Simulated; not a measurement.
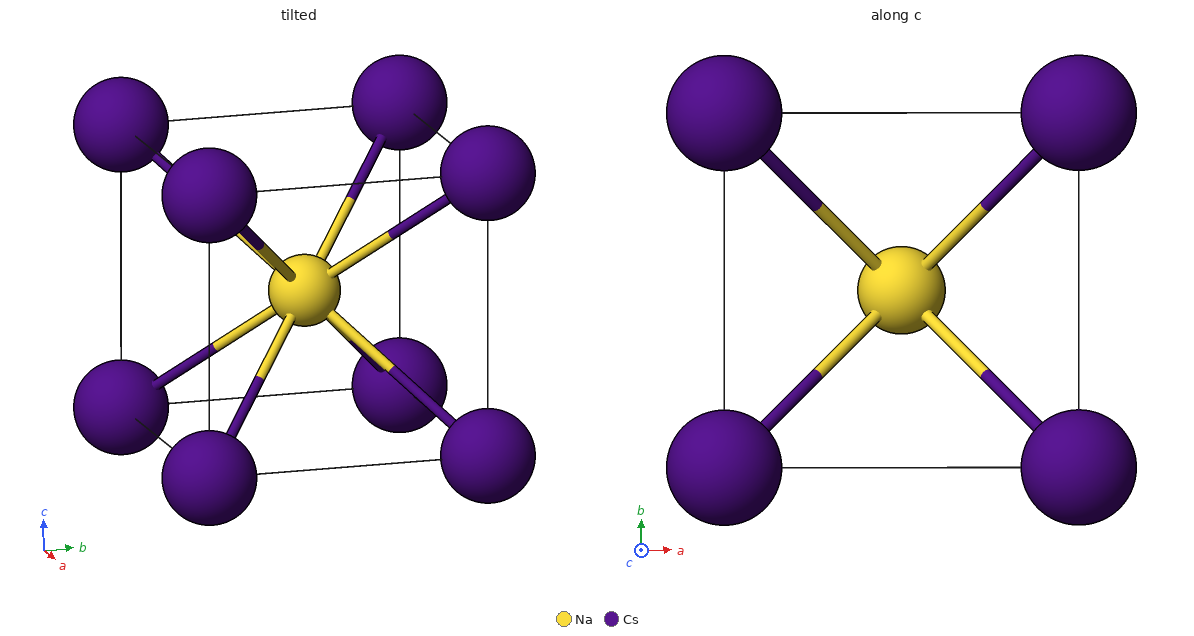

View slightly off an axis and along the c axis, drawn as a ball-and-stick model. The wireframe shows the unit cell. Cell: a = 5.20 Å, b = 5.20 Å, c = 5.20 Å, α = 90.04°, β = 90.04°, γ = 89.96°.

Provenance: a random cell made by a generator, so it need not be a real form of the compound. Earlier steps of the study, as a rule a relaxation of our own, may have changed the cell and positions, so they can lie some per cent off the listed ones. It was the input of a calculation with the program.

State composition, symmetry and coordination.

Answer. Its composition is CsNa. Within 0.01 Å the space group is Pm-3m (No. 221), primitive cubic: caesium chloride (CsCl, B2) type. In the cell are 1 Cs, 1 Na, which makes 1 formula unit. Around each Na lie eight Cs in a cubic arrangement at about 4.5 Å. Cs bonds to eight Na in a cubic arrangement at about 4.5 Å. The bonds build a three-dimensional framework.

The calculation used an electronic-structure code, DFT PBE, scalar-relativistic, plane waves, PAW, with a plane-wave cutoff of 420 eV, k-points about 0.10 Å⁻¹ apart, Gaussian smearing of 0.1 eV, no spin polarisation.

How large a gap does the method give, if there is one?

Answer. A metal: bands cross the Fermi level.

State the Bader charges by element.

Answer. Cs +0.46 e; Na -0.46 e.

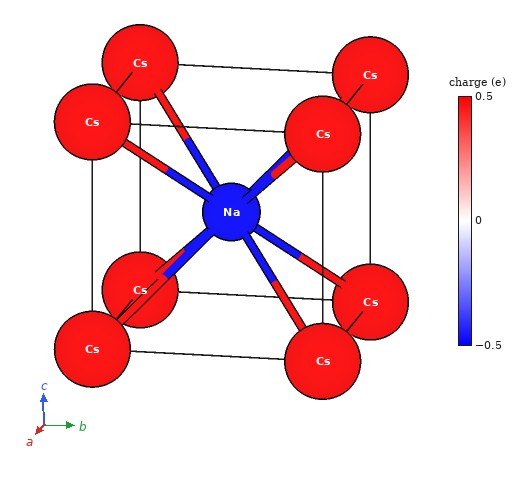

The atoms coloured by those charges. The run's cell of 2 atoms is drawn, so axes and origin can differ from the first picture.

Does this geometry sit at a stationary point of the energy?

Answer. Yes. All forces vanish to within 0.01 eV/Å. The pressure is 0.0 GPa, close to zero.

Run time: the PBE single point behind this (2 atoms in its input) took 18 s on one thread of AMD EPYC 9R45 (Zen 5), with a peak memory of 0.82 GiB. The command was `dft run input.yaml --threads 1 --pin off --max-ram 2560MiB --backend cpu --events-out ev --progress --plain --runs-dir out`. The host was shared, and the program was a development build.
